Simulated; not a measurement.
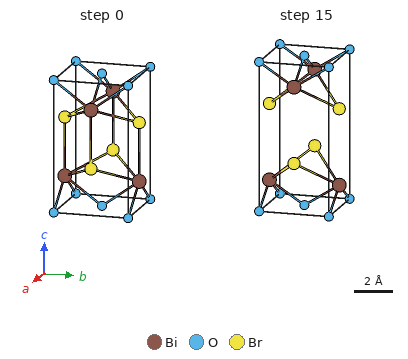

The structure of crystalline BiBrO (built on the PbFCl type) before (left) and after (right) a relaxation, at one scale.

The picture is a ball-and-stick view of the cell of the calculation, seen slightly off an axis.

Computed with DFT PBEsol, scalar-relativistic, plane waves, PAW. (plane-wave cutoff 420 eV; k-point mesh 8 × 8 × 4; occupations gaussian; smearing width 0.05 eV; no spin polarisation; cell and atoms relaxed; force threshold 0.01 eV/Å; at most 60 steps)

> Describe what moved and what it gained.

After 12 accepted moves (15 points after the start) the energy has fallen by 1.938 eV per cell of the calculation. Largest force component: 4.1 eV/Å at the start, 0.00062 eV/Å at the end. The pressure goes from −9.61 to 0.00 GPa. The SCF was repeated 3 times at an unchanged geometry on a basis and grid sized afresh for the cell, which shifted the energy by 13.1 meV per cell of the calculation at most. The largest moves relative to the cell, 0.45 Å, are those of Bi atoms. By element the largest moves are Bi 0.45 Å, Br 0.11 Å. O stays in place. Cell: a = b 4.167 → 3.906 Å (−6.3 %), c 7.346 → 8.290 Å (+12.8 %). Volume −0.8 %. Some distances before and after: Bi–Br 3.261 → 4.238 Å, Bi–O 2.574 → 2.321 Å, Bi–Br 3.132 → 3.164 Å. Bond angles that change, for instance: Bi–Br–Bi 140.4° → 121.6°, Bi–Br–Bi 83.4° → 76.2°, Bi–O–Bi 108.1° → 114.6°. The space group stays P4/nmm (No. 129).

Timing: the PBEsol cell relaxation behind this (6 atoms in its input) took 60 s of wall time on 4 threads of Arm Neoverse V1, with a peak memory of 0.55 GiB. The command was `dft run input.yaml --threads 4 --pin off --max-ram 7168MiB --backend cpu --events-out ev --progress --plain --runs-dir out`. The host was shared with other jobs. The program was a development build.
